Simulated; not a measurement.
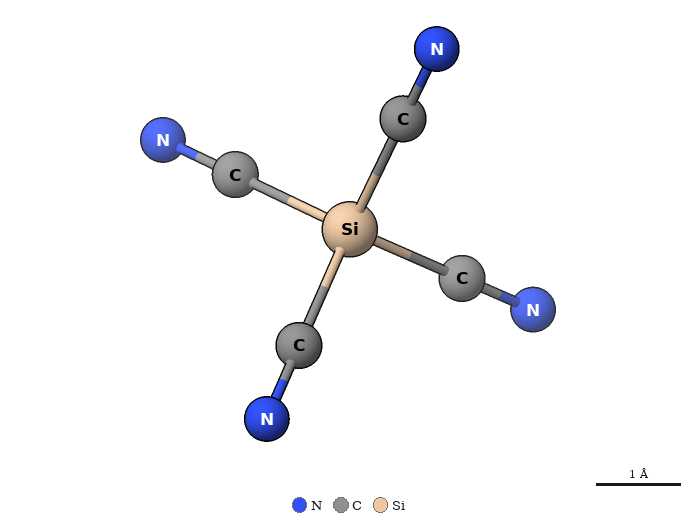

The picture shows the input geometry.

The calculation was set up as follows.

```yaml
crystal:
  periodic: [false, false, false]
  atoms:
    - {symbol: N, position_ang: [2.205055, -1.940927, -0.461989]}
    - {symbol: C, position_ang: [1.351834, -1.189527, -0.283489]}
    - {symbol: Si, position_ang: [0.000271, -0.000639, -0.000180]}
    - {symbol: C, position_ang: [-1.095090, 0.032074, -1.456045]}
    - {symbol: N, position_ang: [-1.785963, 0.054963, -2.376165]}
    - {symbol: C, position_ang: [0.698512, 1.660441, 0.271281]}
    - {symbol: N, position_ang: [1.136257, 2.710822, 0.443129]}
    - {symbol: C, position_ang: [-0.954407, -0.504987, 1.467690]}
    - {symbol: N, position_ang: [-1.556470, -0.822230, 2.395767]}
basis:
  gaussian: {orbitals: def2-SVP}
hamiltonian: {xc: {name: revPBE}, dispersion: d3bj}
md: {timestep: 1 fs, n_steps: 20, ensemble: nve, temperature: 1500, initial_velocities: maxwell_boltzmann, seed: 193}
```

It was started with:

```sh
dft run in.yaml --threads 2 --pin off --events-out ev --progress --plain --max-ram 32768MiB --backend cpu
```

Output (its end):

```
mean field -17968.25758802 eV, -660.3212870374 hartree, gradient 1.2e-5 eV, S^2 0.000000; 1 other end points of the search recorded, 0 dependent functions left out
the calculation of the forces begins
reference -17968.25762345 eV, -660.3212883392 hartree; 33, 33 occupied and 97, 97 virtual orbitals, 1516 factors
md step    20: t =    20.00 fs  T =   813.7 K  F+E_penalty+E_count = -17968.91248813 eV  E_kin = 0.736234 eV  conserved = -17968.17625407 eV  (35 SCF iters)
Total energy: -17968.91252355 eV, -660.3453554742 hartree
Atom 0 at     2.398559    -1.776883    -0.420960 Å, force    -3.915105     1.366249     0.532631 eV/Å
Atom 1 at     1.286354    -1.297993    -0.273445 Å, force     3.259558    -0.308501    -0.598793 eV/Å
Atom 2 at    -0.082290     0.017792    -0.085764 Å, force     0.089856     0.173921     1.401778 eV/Å
Atom 3 at    -1.312701    -0.058578    -1.478567 Å, force     0.392674     0.297595    -1.052196 eV/Å
Atom 4 at    -1.880501    -0.094976    -2.518656 Å, force     0.265704    -0.009186     1.001696 eV/Å
Atom 5 at     0.784074     1.762635     0.284891 Å, force     2.256151     2.641835     1.205340 eV/Å
Atom 6 at     1.452018     2.741874     0.648466 Å, force    -3.212133    -4.550662    -1.765998 eV/Å
Atom 7 at    -1.105245    -0.478058     1.456028 Å, force     2.062660     1.256754    -3.149441 eV/Å
Atom 8 at    -1.506930    -0.844323     2.472524 Å, force    -1.199365    -0.868004     2.424983 eV/Å
Dipole moment:    -0.089986     0.032731    -0.179092 e Å
```

Self-consistency was reached.

The run behind this (9 atoms in its input) took 41 s of wall time on 2 threads of AMD EPYC 7R13. The host was shared with other jobs. The program was a development build.
